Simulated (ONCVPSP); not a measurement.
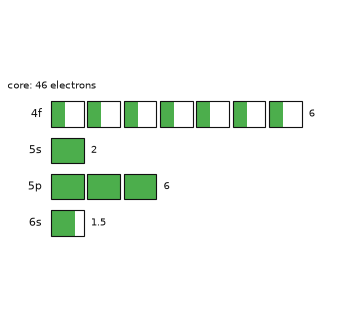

*The valence shells of the reference configuration: a box for each of the 2l + 1 orbitals, shaded by the share of the shell that is filled, with the electron count at the right.*

# Pseudopotential generation, with input and output: Sm

- system: samarium (Sm, Z = 62), core [Kr] 4d10, reference valence 4f6 5s2 5p6 6s1.5 (an ion of charge +0.5), valence charge 16.
- method: ONCV potential, PBE, scalar-relativistic, made with ONCVPSP 4.0.1

### Key numbers

- outcome: generated
- cutoffs needed: 72 Ha and 80 Ha (the cutoffs at which the residual kinetic energy of the hardest occupied pseudo-wave falls to 1 and 0.1 mHa per electron)
- ghost test: no bound ghost flagged; GHOST(+) flagged for s at 115.6 eV
- largest excitation error: +15 meV (all-electron minus pseudo) for 4f5 5s2 5p6 5d1 6s1, out of 4 test configurations
- rms error of d²Exc/dni dnj: 7.49 mHa without and 1.71 mHa with the model core
- range over which the phases arctan(r R′/R) at the test radius agree within 0.05 rad (a looser test near the poles than one of phase shifts): s: up to about 4.1 Ha; p: over the whole range computed; d: over the whole range computed; f: over the whole range computed
- hardware: 1 CPU thread, shared host
- wall time: 6.8 s

### Notes

Warnings of the program, in the generation or the tests: wellstate: moderately localized bound state found for n= 5 l= 2.

### The input
```
# ATOM AND REFERENCE CONFIGURATION
# atsym  z   nc   nv     iexc    psfile
  Sm 62.00    9    4        4      upf
#
#   n    l    f
    1    0    2.00
    2    0    2.00
    2    1    6.00
    3    0    2.00
    3    1    6.00
    3    2   10.00
    4    0    2.00
    4    1    6.00
    4    2   10.00
    4    3    6.00
    5    0    2.00
    5    1    6.00
    6    0    1.50
#
# PSEUDOPOTENTIAL AND OPTIMIZATION
# lmax
    3
#
#   l,   rc,      ep,       ncon, nbas, qcut
    0    2.05    0.00    4    8    5.40
    1    2.00    0.00    4    8    8.00
    2    2.25    0.16    4    7    5.10
    3    1.45    0.00    3    8   13.80
#
# LOCAL POTENTIAL
# lloc, lpopt,  rc(5),   dvloc0
    4    1    1.20    6.00
#
# VANDERBILT-KLEINMAN-BYLANDER PROJECTORs
# l, nproj, debl
    0    2    2.50
    1    2    2.50
    2    3    3.50
    3    3    1.20
#
# MODEL CORE CHARGE
# icmod, fcfact, rcfact
    2    0.70    1.15
#
# LOG DERIVATIVE ANALYSIS
# epsh1, epsh2, depsh
   -3.00    5.00    0.02
#
# OUTPUT GRID
# rlmax, drl
    6.00    0.01
#
# TEST CONFIGURATIONS
# ncnf
    4
# nvcnf
#   n    l    f
    4
    4    3    6.00
    5    0    2.00
    5    1    6.00
    6    0    2.00
#
    4
    4    3    6.00
    5    0    2.00
    5    1    6.00
    6    0    1.00
#
    4
    4    3    6.00
    5    0    2.00
    5    1    6.00
    6    0    0.00
#
    5
    4    3    5.00
    5    0    2.00
    5    1    6.00
    6    0    1.00
    5    2    1.00
#
```

Run as:
```bash
oncvpsp.x < Sm.dat > Sm.out
```

### Output (extracts)
```
ONCVPSP  (Optimized Norm-Conservinng Vanderbilt PSeudopotential)
scalar-relativistic version 4.0.1

#   n    l    f        energy (Ha)
    1    0    2.00    -1.7155746E+03
    2    0    2.00    -2.8042898E+02
    2    1    6.00    -2.5014840E+02
    3    0    2.00    -6.1523467E+01
    3    1    6.00    -5.2059068E+01
    3    2   10.00    -3.9252946E+01
    4    0    2.00    -1.2310115E+01
    4    1    6.00    -9.2006137E+00
    4    2   10.00    -4.8396939E+00
    4    3    6.00    -1.9742841E-01
    5    0    2.00    -1.6978906E+00
    5    1    6.00    -9.6135611E-01
    6    0    1.50    -2.1768126E-01

Reference configufation results
  iterations    35
  all-electron total energy (Ha)   -1.04271256D+04

Begin loop to  construct optimized pseudo wave functions
and semi-local pseudopoentials for all angular momenta

Calculating optimized projector #   1

 for l=   0

    Fraction of norm inside rc  0.906114
    Optimizing pswf for qcut=   5.40 a_B^-1,  ecut=  14.58 Ha
    Residual kinetic energy error=  2.75D-05 Ha

    Energy error per electron        Cutoff
         Ha          eV             Ha
         0.01000     0.27211        8.56
         0.00100     0.02721       11.19
         0.00010     0.00272       13.56
         0.00001     0.00027       26.57

Calculating optimized projector #   2

 for l=   0

    Fraction of norm inside rc  0.048125
    Optimizing pswf for qcut=   5.40 a_B^-1,  ecut=  14.58 Ha
    Residual kinetic energy error=  1.55D-05 Ha

    Energy error per electron        Cutoff
         Ha          eV             Ha
         0.01000     0.27211        6.23
         0.00100     0.02721       10.14
         0.00010     0.00272       12.83
         0.00001     0.00027       15.44

   Wellstate for l =  1  n =  7
     eigenvalue =   1.5386
     asymptotic potential =   2.0386
     half-point radius =  3.9161

Calculating optimized projector #   1

 for l=   1

    Fraction of norm inside rc  0.757039
    Optimizing pswf for qcut=   7.99 a_B^-1,  ecut=  31.94 Ha
    Residual kinetic energy error=  1.66D-08 Ha

    Energy error per electron        Cutoff
         Ha          eV             Ha
         0.01000     0.27211       12.48
         0.00100     0.02721       17.68
         0.00010     0.00272       21.67
         0.00001     0.00027       24.91

Calculating optimized projector #   2

 for l=   1

    Fraction of norm inside rc  0.097536
    Optimizing pswf for qcut=   7.99 a_B^-1,  ecut=  31.94 Ha
    Residual kinetic energy error=  6.38D-08 Ha

    Energy error per electron        Cutoff
         Ha          eV             Ha
         0.01000     0.27211       12.81
         0.00100     0.02721       18.54
         0.00010     0.00272       22.88
         0.00001     0.00027       26.24

WARNING wellstate: moderately localized bound state found for n= 5 l=  2
WARNING scattering state with energy  0.05000000
WARNING will be used for the first projector

   Wellstate for l =  2  n =  6
     eigenvalue =   0.0500
     asymptotic potential =   0.5500
     half-point radius = 13.0237

   Wellstate for l =  2  n =  8
     eigenvalue =   3.5500
     asymptotic potential =   4.0500
     half-point radius =  4.1773

   Wellstate for l =  2  n =  9
     eigenvalue =   7.0500
     asymptotic potential =   7.5500
     half-point radius =  3.7306

Calculating optimized projector #   1

 for l=   2

    Fraction of norm inside rc  0.103525
    Optimizing pswf for qcut=   5.09 a_B^-1,  ecut=  12.96 Ha
    Residual kinetic energy error=  2.39D-07 Ha

    Energy error per electron        Cutoff
         Ha          eV             Ha
         0.01000     0.27211        4.24
         0.00100     0.02721        6.51
         0.00010     0.00272        8.47
         0.00001     0.00027       10.17

Calculating optimized projector #   2

 for l=   2

    Fraction of norm inside rc  0.133086
    Optimizing pswf for qcut=   5.09 a_B^-1,  ecut=  12.96 Ha
    Residual kinetic energy error=  8.51D-05 Ha

    Energy error per electron        Cutoff
         Ha          eV             Ha
         0.01000     0.27211        7.99
         0.00100     0.02721        9.63
         0.00010     0.00272       12.78
         0.00001     0.00027       36.99

Calculating optimized projector #   3

 for l=   2

    Fraction of norm inside rc  0.110470
    Optimizing pswf for qcut=   5.09 a_B^-1,  ecut=  12.96 Ha
    Residual kinetic energy error=  3.69D-03 Ha

    Energy error per electron        Cutoff
         Ha          eV             Ha
         0.01000     0.27211       11.82
         0.00100     0.02721       16.00
         0.00010     0.00272       30.47
         0.00001     0.00027       49.21

   Wellstate for l =  3  n =  5
     eigenvalue =   1.0026
     asymptotic potential =   1.5026
     half-point radius =  3.1591

   Wellstate for l =  3  n =  6
     eigenvalue =   2.2026
     asymptotic potential =   2.7026
     half-point radius =  3.4582

Calculating optimized projector #   1

 for l=   3

    Fraction of norm inside rc  0.823685
    Optimizing pswf for qcut=  13.81 a_B^-1,  ecut=  95.33 Ha
    Residual kinetic energy error=  1.11D-05 Ha

    Energy error per electron        Cutoff
         Ha          eV             Ha
         0.01000     0.27211       62.14
         0.00100     0.02721       72.36
         0.00010     0.00272       80.34
         0.00001     0.00027      120.74

Calculating optimized projector #   2

 for l=   3

    Fraction of norm inside rc  0.100059
    Optimizing pswf for qcut=  13.81 a_B^-1,  ecut=  95.33 Ha
    Residual kinetic energy error=  8.18D-08 Ha

    Energy error per electron        Cutoff
         Ha          eV             Ha
         0.01000     0.27211       57.55
         0.00100     0.02721       68.52
         0.00010     0.00272       77.51
         0.00001     0.00027       84.50

Calculating optimized projector #   3

 for l=   3

    Fraction of norm inside rc  0.084028
    Optimizing pswf for qcut=  13.81 a_B^-1,  ecut=  95.33 Ha
    Residual kinetic energy error=  1.82D-07 Ha

    Energy error per electron        Cutoff
         Ha          eV             Ha
         0.01000     0.27211       59.12
         0.00100     0.02721       70.41
         0.00010     0.00272       79.20
         0.00001     0.00027       85.96

Construct Vanderbilt / Kleinmman-Bylander projectors

B matrix Hermiticity error, ll=   0
   1   2    1.1474E-04

  Orthonormal projector coefficients  7.2563E+00  1.3752E+00

B matrix Hermiticity error, ll=   1
   1   2   -2.4632E-04

  Orthonormal projector coefficients  6.7347E+00  1.0804E+00

B matrix Hermiticity error, ll=   2
   1   2   -8.9334E-05
   1   3    1.0973E-04
   2   3    2.5326E-04

  Orthonormal projector coefficients  4.9217E+00  1.5830E+00  2.0105E-01

B matrix Hermiticity error, ll=   3
   1   2    2.3805E-04
   1   3   -3.7111E-04
   2   3    9.2227E-05

  Orthonormal projector coefficients -2.4163E+01 -1.0414E+01 -1.7442E+00

Model core correction analysis
  based on d2Exc/dn_idn_j

d2excae - all-electron derivatives

   -1.797488D-02   -1.291756D-02   -1.003958D-02   -1.817394D-03
   -1.291728D-02   -2.569158D-02   -2.240530D-02   -1.792674D-03
   -1.003932D-02   -2.240525D-02   -2.280415D-02   -3.190250D-03
   -1.816790D-03   -1.791705D-03   -3.187886D-03   -3.128621D-02

d2excps - pseudofunction derivatives with no core correction

   -4.493537D-02   -2.147808D-02   -1.326480D-02   -2.658593D-03
   -2.147862D-02   -2.593061D-02   -2.308134D-02   -1.878375D-03
   -1.326478D-02   -2.308130D-02   -2.390479D-02   -3.269694D-03
   -2.658083D-03   -1.877437D-03   -3.267332D-03   -3.130158D-02

rms 2nd derivative error    7.491154E-03

amplitude prefactor, scale prefactor
   16.3460    1.1109

d2excps - pseudofunction derivatives with core correction

   -2.312723D-02   -1.517791D-02   -1.122273D-02   -2.000182D-03
   -1.517772D-02   -2.321467D-02   -2.183871D-02   -1.595557D-03
   -1.122248D-02   -2.183859D-02   -2.334784D-02   -3.129078D-03
   -1.999583D-03   -1.594577D-03   -3.126710D-03   -3.127347D-02

rms 2nd derivative error    1.710082E-03

Pseudoatom total energy  -80.029879

Diagnostic tests using Vanderbilt-Kleinman-Bylander pseudopotentials
  1 or more projectors used as specified by nproj input data

   l    rcore       rmatch      e in        delta e   norm test  slope test

   0   2.0557779   2.1181958  -1.6978906  -0.0000001   1.0001179   1.0001173
   0   2.0557779   2.1181958  -0.2176813   0.0000019   1.0000316   1.0000275

   1   2.0071705   2.0681126  -0.9613561  -0.0000031   1.0000813   1.0000919
   1   2.0071705   2.0681126   1.5386439   0.0000330   1.0002658   1.0002658

   2   2.2622671   2.3309545   0.0500000   0.0000019   1.0000786   1.0000786
   2   2.2622671   2.3309545   3.5500000   0.0000754   1.0002371   1.0002371
   2   2.2622671   2.3309545   7.0500000   0.0000432   1.0004286   1.0004286

   3   1.4530927   1.4972117  -0.1974284   0.0000017   1.0002460   1.0002300
   3   1.4530927   1.4972117   1.0025716   0.0000047   1.0004227   1.0004227
   3   1.4530927   1.4972117   2.2025716   0.0000531   1.0003857   1.0003857

 Testing for bound ghosts
   n   l    E NL Schr. Eq   E Basis Diag.   E Cutoff

   1   0       -1.697891       -1.697888     62.44
   2   0       -0.217679       -0.171523     62.44

   2   1       -0.961359       -0.961303     75.20

   3   2       -0.158539       -0.149748     67.36

   4   3       -0.197427       -0.194839    233.85

 Testing for highly-localized positive-energy ghosts
       l    <radius>/rc     E Basis Diag.   E Cutoff

       0        0.974159        4.249314     62.44  WARNING - GHOST(+)

Test configuration 0

   n   l     f        eae           eps        diff
   1   0  2.0000-1715.57458187
   2   0  2.0000 -280.42897737
   2   1  6.0000 -250.14839713
   3   0  2.0000  -61.52346690
   3   1  6.0000  -52.05906846
   3   2 10.0000  -39.25294587
   4   0  2.0000  -12.31011525
   4   1  6.0000   -9.20061373
   4   2 10.0000   -4.83969385
   4   3  6.0000   -0.19742841   -0.19742676    1.66D-06
   5   0  2.0000   -1.69789065   -1.69789078   -1.35D-07
   5   1  6.0000   -0.96135611   -0.96135922   -3.12D-06
   6   0  1.5000   -0.21768126   -0.21767936    1.90D-06

    Total energies and differences
      AE_ref= -1.04271256D+04  AE_tst= -1.04271256D+04  dif=  0.00D+00
      PS_ref= -8.00298791D+01  PS_tst= -8.00298791D+01  dif=  1.48D-10
      PSP excitation error= -1.48D-10

Test configuration 1

   n   l     f        eae           eps        diff
   1   0  2.0000-1715.46762353
   2   0  2.0000 -280.32244389
   2   1  6.0000 -250.04180156
   3   0  2.0000  -61.41751863
   3   1  6.0000  -51.95310750
   3   2 10.0000  -39.14693041
   4   0  2.0000  -12.20393379
   4   1  6.0000   -9.09434452
   4   2 10.0000   -4.73328547
   4   3  6.0000   -0.09079766   -0.09069950    9.82D-05
   5   0  2.0000   -1.59012970   -1.59024779   -1.18D-04
   5   1  6.0000   -0.85372802   -0.85377414   -4.61D-05
   6   0  2.0000   -0.13165857   -0.13167168   -1.31D-05

    Total energies and differences
      AE_ref= -1.04271256D+04  AE_tst= -1.04272129D+04  dif= -8.74D-02
      PS_ref= -8.00298791D+01  PS_tst= -8.01169522D+01  dif= -8.71D-02
      PSP excitation error= -2.82D-04

Test configuration 2

   n   l     f        eae           eps        diff
   1   0  2.0000-1715.69265027
   2   0  2.0000 -280.54641740
   2   1  6.0000 -250.26591264
   3   0  2.0000  -61.64014715
   3   1  6.0000  -52.17576397
   3   2 10.0000  -39.36971079
   4   0  2.0000  -12.42706189
   4   1  6.0000   -9.31766422
   4   2 10.0000   -4.95690466
   4   3  6.0000   -0.31476968   -0.31494723   -1.78D-04
   5   0  2.0000   -1.81649468   -1.81637973    1.15D-04
   5   1  6.0000   -1.07952524   -1.07948255    4.27D-05
   6   0  1.0000   -0.30941415   -0.30939482    1.93D-05

    Total energies and differences
      AE_ref= -1.04271256D+04  AE_tst= -1.04269940D+04  dif=  1.32D-01
      PS_ref= -8.00298791D+01  PS_tst= -7.98983303D+01  dif=  1.32D-01
      PSP excitation error=  6.01D-05

Test configuration 3

   n   l     f        eae           eps        diff
   1   0  2.0000-1715.95786761
   2   0  2.0000 -280.80988781
   2   1  6.0000 -250.52957424
   3   0  2.0000  -61.90160557
   3   1  6.0000  -52.43726111
   3   2 10.0000  -39.63139218
   4   0  2.0000  -12.68914966
   4   1  6.0000   -9.58000331
   4   2 10.0000   -5.21961853
   4   3  6.0000   -0.57733945   -0.57813093   -7.91D-04
   5   0  2.0000   -2.08170370   -2.08134564    3.58D-04
   5   1  6.0000   -1.34253373   -1.34235554    1.78D-04

    Total energies and differences
      AE_ref= -1.04271256D+04  AE_tst= -1.04265864D+04  dif=  5.39D-01
      PS_ref= -8.00298791D+01  PS_tst= -7.94907319D+01  dif=  5.39D-01
      PSP excitation error=  1.19D-05

Test configuration 4

   n   l     f        eae           eps        diff
   1   0  2.0000-1715.92288442
   2   0  2.0000 -280.79608143
   2   1  6.0000 -250.51241267
   3   0  2.0000  -61.92216674
   3   1  6.0000  -52.45710917
   3   2 10.0000  -39.64792325
   4   0  2.0000  -12.69263023
   4   1  6.0000   -9.57719104
   4   2 10.0000   -5.20582604
   4   3  5.0000   -0.52050969   -0.52068026   -1.71D-04
   5   0  2.0000   -1.94494599   -1.95345066   -8.50D-03
   5   1  6.0000   -1.18314172   -1.18250188    6.40D-04
   6   0  1.0000   -0.33144086   -0.33237213   -9.31D-04
   5   2  1.0000   -0.31269958   -0.31101526    1.68D-03

    Total energies and differences
      AE_ref= -1.04271256D+04  AE_tst= -1.04268668D+04  dif=  2.59D-01
      PS_ref= -8.00298791D+01  PS_tst= -7.97716863D+01  dif=  2.58D-01
      PSP excitation error=  5.56D-04
```

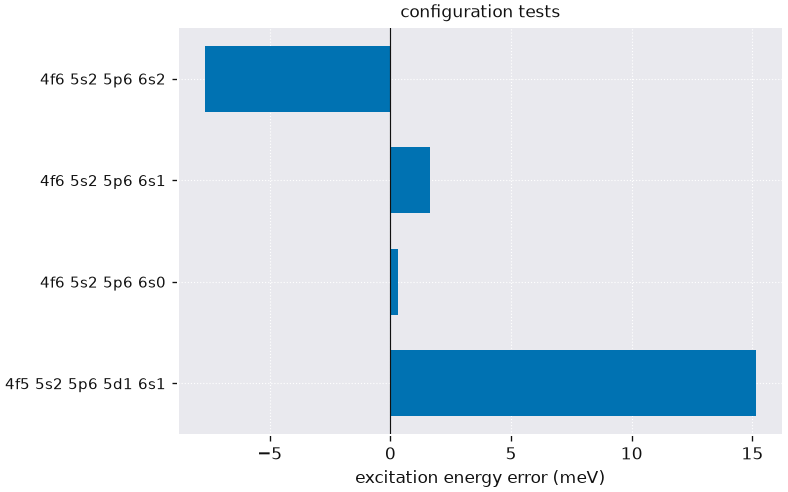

*Errors, all-electron minus pseudo, of the energies of valence configurations relative to the unpolarised reference 4f6 5s2 5p6 6s1.5.*

- Worst configuration: 4f5 5s2 5p6 5d1 6s1 (charge +1): the error is +15 meV on an all-electron energy of +7.04 eV relative to the reference, or 0.21 %.
- Configurations within 10 meV and within 50 meV: 3 and 4 of 4.

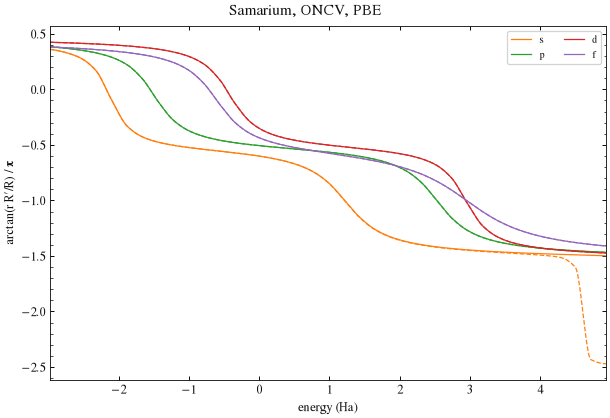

*Unwrapped phase arctan(r R′/R) in units of π against energy, all-electron (solid) and pseudo (dashed); the pseudo phase is matched to the all-electron one at the reference energy. Here R(r) is the radial function. A near-vertical step is a level narrower than the spacing of the points behind the curves.*

- Ghost states: Going away from the reference energies, the phases part by more than π/2 in: s at about 4.6 Ha (above its reference energy, pseudo phase lower). Such a step is either a state that only one of the two atoms has or an ordinary level shifted in energy. The separate test gives: no bound ghost flagged; GHOST(+) flagged for s at 115.6 eV.
- First channel to depart above its reference energy: the s channel: its phase error passes 0.05 rad 4.3 Ha above its reference energy, while p stays within 0.05 rad to the top of the range.

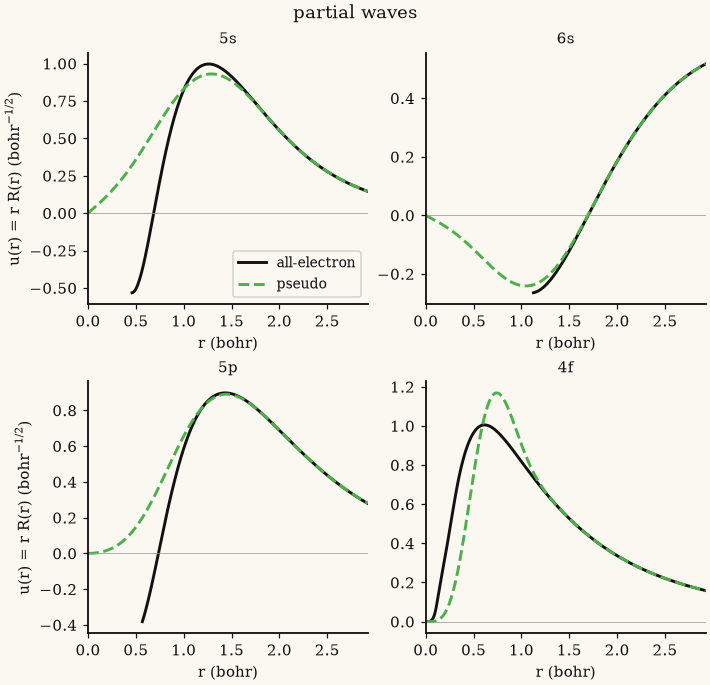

*Pseudo-waves (dashed) against the all-electron radial functions (solid). The innermost oscillations of some all-electron curves aren't drawn. Reference configuration 4f6 5s2 5p6 6s1.5.*

- Matching radii: 5s at 2.05 bohr; 6s at 2.05 bohr; 5p at 2.00 bohr; 4f at 1.45 bohr. The curves merge smoothly, so the plot gives these only roughly.
- Nodes of the pseudo-waves: 5s has no node; 6s has a node at about 1.7 bohr; 5p has no node; 4f has no node. A node in 6s is expected, since a lower shell of the same l is also in the valence and the two must stay orthogonal.
- Cutoffs needed: 72 Ha (loose) and 80 Ha (tight), as the cutoffs at which the residual kinetic energy of the hardest occupied pseudo-wave falls to 1 and 0.1 mHa per electron.

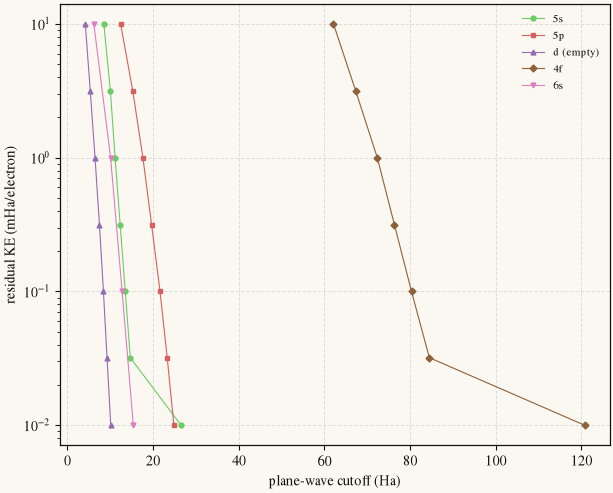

*Residual kinetic energy of the pseudo-waves (the first of each channel, and further valence shells) beyond the plane-wave cutoff, as the generator prints it.*

- Hardest wave at 1 mHa per electron: 4f, with rc = 1.45 bohr and qcut = 13.8 1/bohr. The optimisation minimises, but can't always remove, the kinetic energy above qcut²/2 = 95.2 Ha, and a larger rc would as a rule soften the wave at some cost in transferability.
- Cutoffs for 1 mHa per electron: 4f: 72 Ha; 5p: 18 Ha; 5s: 11 Ha; 6s: 10 Ha; d (empty): 6.5 Ha.
- Cutoffs for the occupied states: 72 Ha for 1 mHa and 80 Ha for 0.1 mHa per electron. The first is set by 4f.
